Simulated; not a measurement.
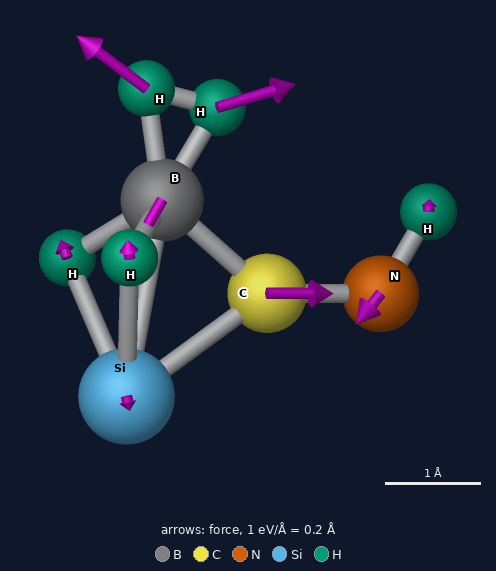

Starting geometry of CH5BNSi (charge +1) with the computed forces as purple arrows. A ball-and-stick model, seen from a free direction.



Theory: RKS PBE-D4/def2-SVP. (force threshold 0.03 eV/Å; at most 250 steps)

What follows when this structure is relaxed?

It isn't relaxed: the largest force vector, on the B atom, is 4.96 eV/Å. The final displacements have little in common with the starting forces (cosine between the two patterns 0.08). The largest move after the best rigid fit is that of an H atom, 2.00 Å. By element the largest moves are H 2.00 Å, B 0.93 Å, C 0.69 Å, N 0.64 Å, Si 0.61 Å. Near-neighbour distances that change, for instance: B–C 1.534 → 3.121 Å, H–H 0.811 → 2.138 Å, C–Si 1.915 → 2.060 Å, C–N 1.274 → 1.166 Å. Bonds break: B–C (1.53 → 3.12 Å). Bond angles that change, for instance: H–B–H 40.6° → 123.6°, Si–B–H 160.5° → 93.4°, C–N–H 121.8° → 179.2°. After 19 geometry steps the energy has fallen by 2.994 eV. Largest force component: 4.1 eV/Å at the start, 0.029 eV/Å at the end.

Cost: the run behind this (9 atoms in its input) took 26 s of wall time on 2 threads of Arm Neoverse V2. Launch command: `dft run in.yaml --threads 2 --pin off --events-out ev --progress --plain --max-ram 4352MiB`. The host was shared, so the time is rough. The program was a development build.
